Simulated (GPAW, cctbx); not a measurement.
# Where the spherical-atom model fails for GaN

GaN, hexagonal, space group P6₃mc (No. 186), with a = 3.257 Å and c = 5.292 Å. X-ray intensities were simulated from a density by PBE in GPAW (a 550 eV cutoff and 7 × 7 × 4 k-points), with known thermal motion and noise (60,000 counts for the strongest reflection, and 0.5 % on top), and then refined in cctbx with spherical atoms, as is usual. The goodness of fit tells how far the misfit exceeds the noise, for three ranges of the data; d is the spacing of the reflecting planes.

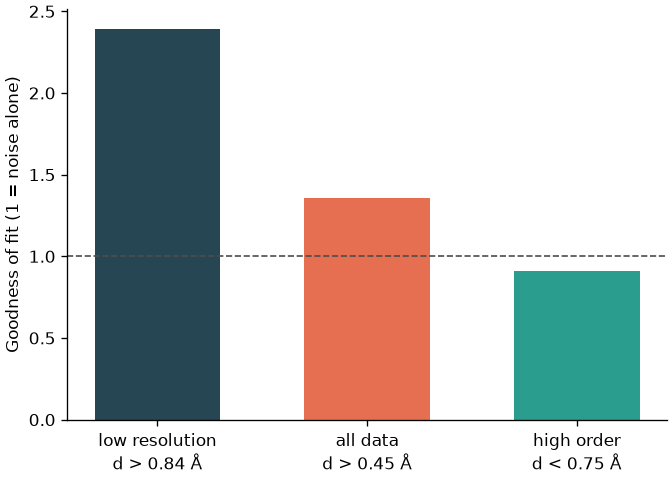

With the low-resolution data alone the goodness of fit is 2.4, with the high-order data 0.9. The shared and shifted outer electrons show at low angles; at high angles the cores do nearly all of the scattering, and they stay spherical. In all three fits the displacement parameters stay within 5 % or three standard uncertainties of the true ones.

Wall times of the underlying runs (GaN), on shared hosts:

| program | run | level | atoms | k-mesh | cutoff | hardware | runs | wall time |
| --- | --- | --- | --- | --- | --- | --- | --- | --- |
| GPAW | SCF and density | PBE | 4 | 7×7×4 | 550 eV | 4 MPI ranks of Arm Neoverse N1 | 1 | 9.9 s |
| cctbx | simulated reflections | – | – | – | – | 1 thread of Arm Neoverse N1 | 1 | 0.43 s |
| cctbx | refinement | – | – | – | – | 1 thread of Arm Neoverse N1 | 3 | 0.52 to 0.57 s each |

Each time is that of one step. Some steps read the files of earlier runs, which need not all be listed here.
